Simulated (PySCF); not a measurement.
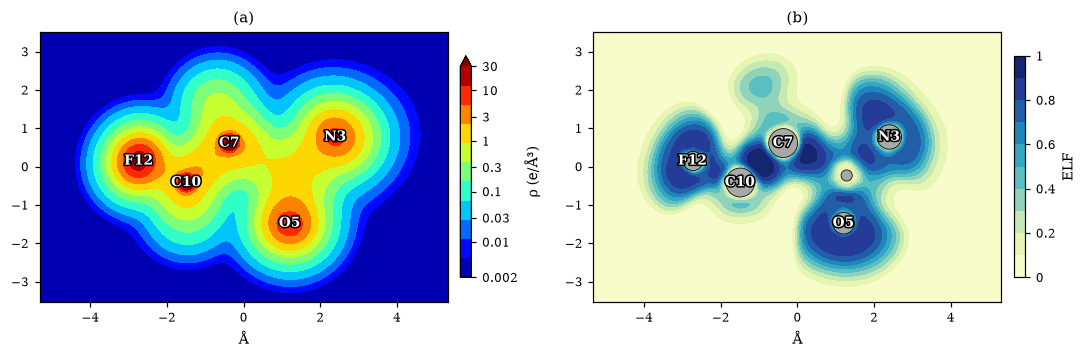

Figure 1: C3F5N2O2S (SMILES N#C[N-]S(=O)(=O)C(F)(F)C(F)(F)F) (charge −1). (a) electron density; (b) ELF on the plane of atoms C7, C10 and F12. Grey discs cover the atomic cores in the ELF map.

Geometry: GFN2-xTB.

These are results of PBE0/pcSseg-1, SCF density, gas phase, non-relativistic (PySCF), not measurements.

Input file:

```
{"job": {"kind": "nmr", "xc": "PBE0", "basis": "pcSseg-1"}, "charge": -1, "multiplicity": 1}
N     -3.423503     0.187462    -1.675026
C     -2.735173    -0.230594    -0.847619
N     -2.049417    -0.831554     0.063269
S     -0.867596    -0.175337     0.827539
O     -0.881792     1.254496     0.992897
O     -0.487113    -0.973799     1.955403
C      0.665228    -0.399943    -0.332312
F      0.363979    -0.114290    -1.622518
F      1.095377    -1.685053    -0.318285
C      1.788930     0.517083     0.126375
F      1.940373     0.507121     1.447888
F      2.996188     0.168497    -0.380510
F      1.590131     1.776397    -0.254830
```

Run with:

```sh
OMP_NUM_THREADS=1 python probes_run.py task.json out
```

Q: Describe what can be read from this map.

A:
- The section cuts through N, O, C and F sites.
- C–F (1.35 Å): ρ at the midpoint is about 2.3 e/Å³, with its minimum of 1.9 e/Å³ about 0.5 Å from C; the ELF peaks at about 0.85 between the atoms (a shared but strongly polarised pair).
- C–C (1.52 Å): ρ is about 1.9 e/Å³ halfway; the ELF peaks at about 1 between the atoms: a shared electron pair.
- The ELF also peaks beside F12 and N3, away from the bonds: lone-pair regions.

Timing: the PBE0/pcSseg-1 NMR shielding run behind this (13 atoms in its input) took 3.2 min (wall time) on one thread (processor not recorded).
